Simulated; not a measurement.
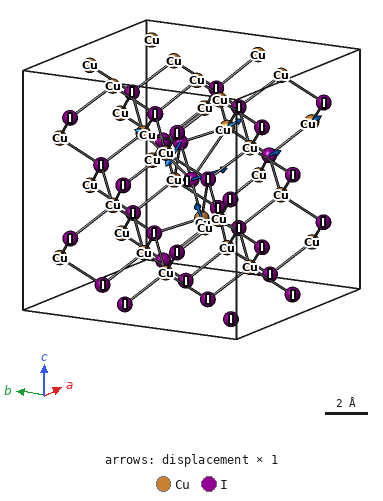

A relaxation of a defect cell of composition Cu₃₂I₃₃ (cell charge +1). The starting structure is drawn; blue arrows show the displacements, at their true length.

The picture is a ball-and-stick view of the cell of the calculation (origin shifted), seen from a free direction.

Method: DFT, PBEsol, PAW, plane waves. (plane-wave cutoff 420 eV; k-point mesh 1 × 1 × 1; mesh shifted by (0.25, 0.25, 0.25); no spin polarisation; atoms relaxed in a fixed cell; force threshold 0.03 eV/Å; at most 80 steps)

**Atoms of which element are displaced furthest, and by how much?**

Iodine: up to 1.94 Å, against 1.12 Å for copper.

**Describe the change and its energy.**

After 24 geometry steps the energy has fallen by 3.139 eV per cell of the calculation. Largest force component: 3.5 eV/Å at the start, 0.02 eV/Å at the end. An I atom moves most: 1.94 Å along [3 −2 1]. By element the largest moves are I 1.94 Å, Cu 1.12 Å. The cell doesn't change. Some distances before and after: Cu–I 4.872 → 2.685 Å, Cu–I 2.427 → 4.400 Å, I–I 3.292 → 5.112 Å, Cu–I 3.238 → 4.970 Å. New bonds form: Cu–I (4.38 → 2.65 Å), Cu–I (4.87 → 2.69 Å). Bonds break: Cu–I (2.43 → 4.40 Å). Among the angles between lasting bonds that change: Cu–I–I 178.8° → 56.2°, I–Cu–I 83.9° → 153.5°, Cu–I–I 84.2° → 126.7°. The run took 61 s on 1 × NVIDIA GB300 Max-Q with 8 threads of Arm Neoverse-V2, peak memory 2.3 GiB.

Limits of the set-up: the cell is charged, on a uniform background, and energies carry no finite-size correction.
